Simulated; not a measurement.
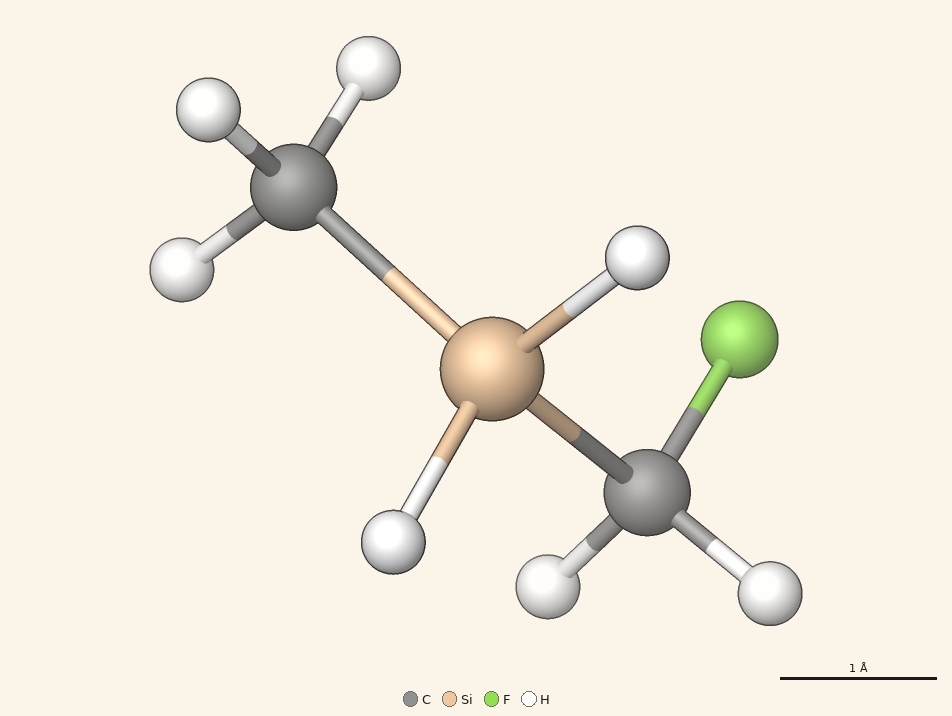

Ball-and-stick drawing of a structure.

What does the picture show?

The molecule is C2H7FSi. As SMILES it reads `C[SiH2]CF`. It has no ring. Among its groups: C–F bond, Si–H bond. The point group is C1. Coordination: 2 C tetrahedral; 1 Si tetrahedral.

More results for the same structure follow; atom numbers are the same in all pictures, views and colours differ. The computed structure is the end point of a PBE0-D4/def2-TZVP optimisation.

### Shape

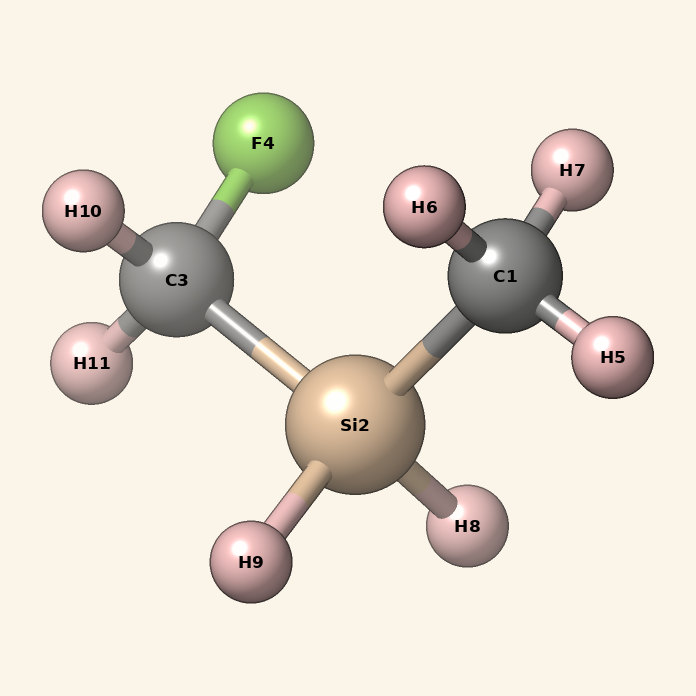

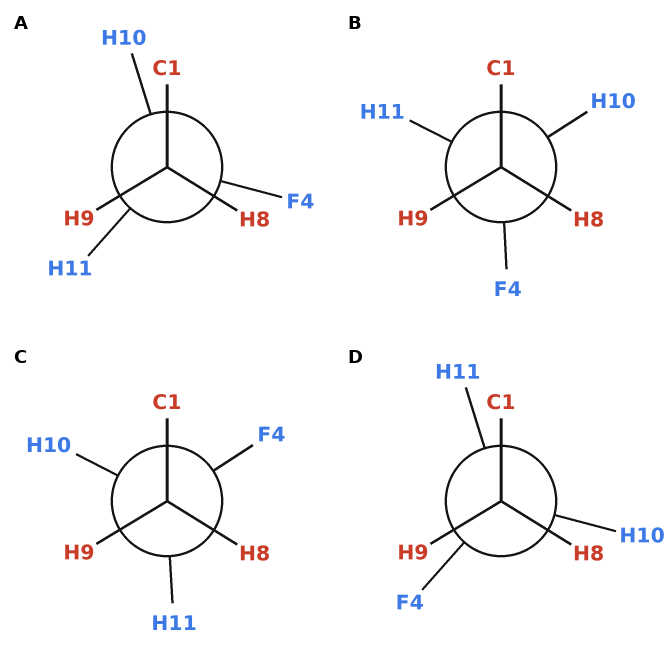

Depth is shown by fading: the farther an atom, the more it takes the colour of the background. Bonds that would overlap in a projection are set slightly apart.

Which Newman projection shows the view along Si2–C3, with Si2 in front?

C. The torsion angle C1–Si2–C3–F4 is 57°, synclinal (gauche).

### Electronic properties

Level of theory: RKS revPBE-D4/def2-TZVPP.

Give the HOMO energy (Kohn–Sham orbital) at this level.

−6.89 eV.

Give the LUMO energy (Kohn–Sham orbital) at this level.

−0.01 eV.

Estimate the dispersion correction.

−56.2 kJ/mol.

### Charges

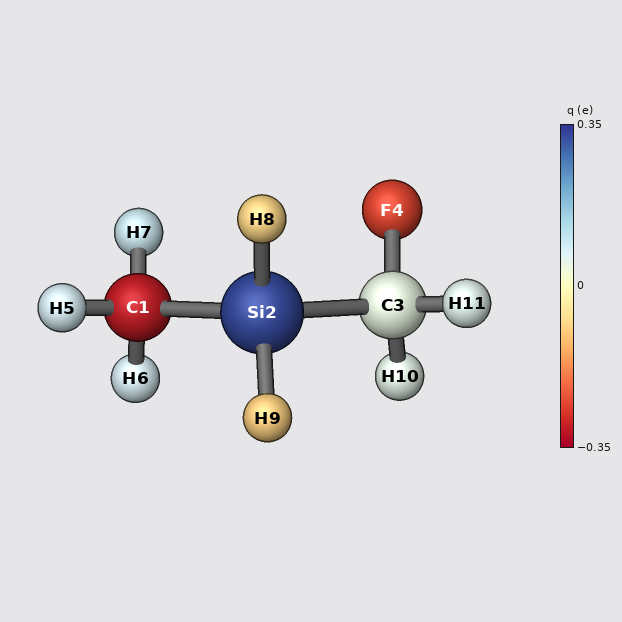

Atoms are coloured by their Mulliken charges. Properties computed with RKS r2SCAN-D4/def2-TZVPP.

List the Mulliken charges.

| atom | value (e) |
| --- | --- |
| C1 | −0.30 |
| Si2 | 0.33 |
| C3 | 0.05 |
| F4 | −0.25 |
| H5 | 0.08 |
| H6 | 0.07 |
| H7 | 0.09 |
| H8 | −0.08 |
| H9 | −0.09 |
| H10 | 0.05 |
| H11 | 0.06 |

### Vibrations

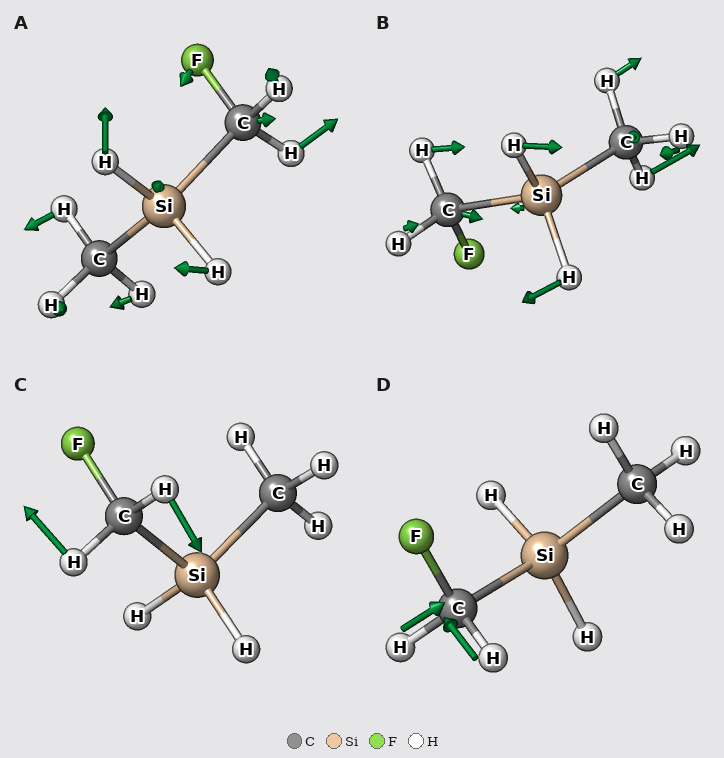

4 normal modes of one molecule or complex, as arrows. Harmonic vibrations computed with RKS PBE0-D4/def2-TZVP at a stationary point of the same level.

Match the panels to the wavenumbers 281 cm⁻¹, 766 cm⁻¹, 1246 cm⁻¹, 3037 cm⁻¹.

A: 281 cm⁻¹, angle bending
B: 766 cm⁻¹
C: 1246 cm⁻¹, F–C–H bending
D: 3037 cm⁻¹, in-phase stretching of 2 C–H bonds

### Dipole moment

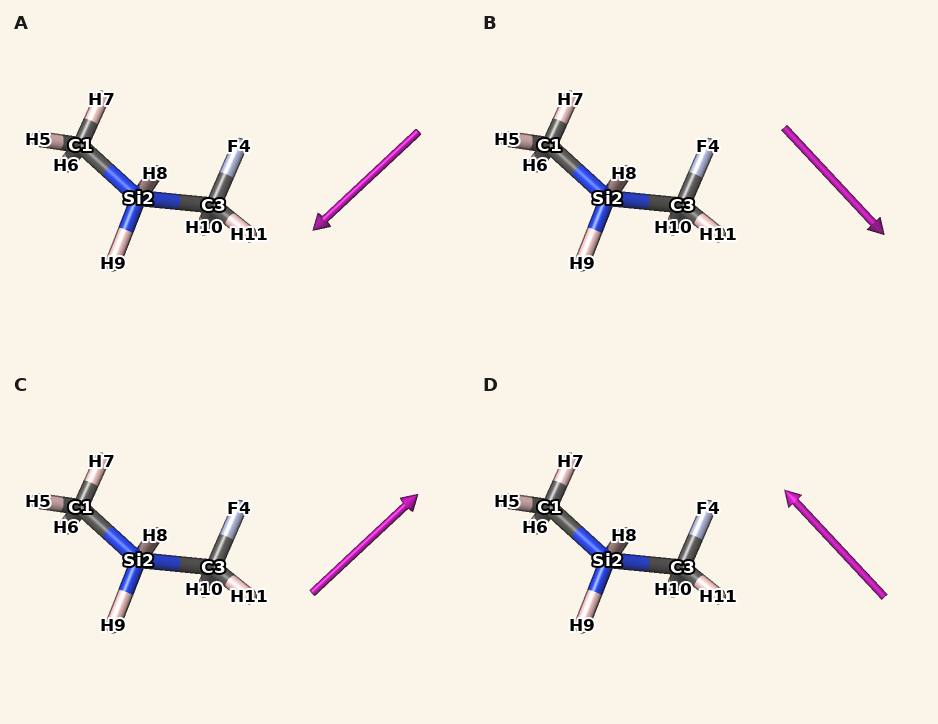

The same molecule four times, each with an arrow. Level of theory: RKS r2SCAN-D4/def2-TZVPP.

Which arrow points along the dipole moment, from the negative to the positive end?

A. The dipole moment is 1.39 D; it points from the side of F4 to the side of H9 (the outermost atoms at the two ends).

Mulliken values depend strongly on the basis set and can even reverse the polarity of a bond.

Wall time of the runs with 11 atoms in the input: revPBE-D4/def2-TZVPP single point, 2.7 s; r2SCAN-D4/def2-TZVPP single point, 7 s; PBE0-D4/def2-TZVP relaxation, 26 s; PBE0-D4/def2-TZVP vibrational analysis, 3.1 min. They ran on 2 threads of Arm Neoverse V1. Launch command: `dft run in.yaml --threads 2 --pin off --events-out ev --progress --plain --max-ram 4352MiB`. Each time covers all that its run computed. The hosts were shared, and the program was a development build.
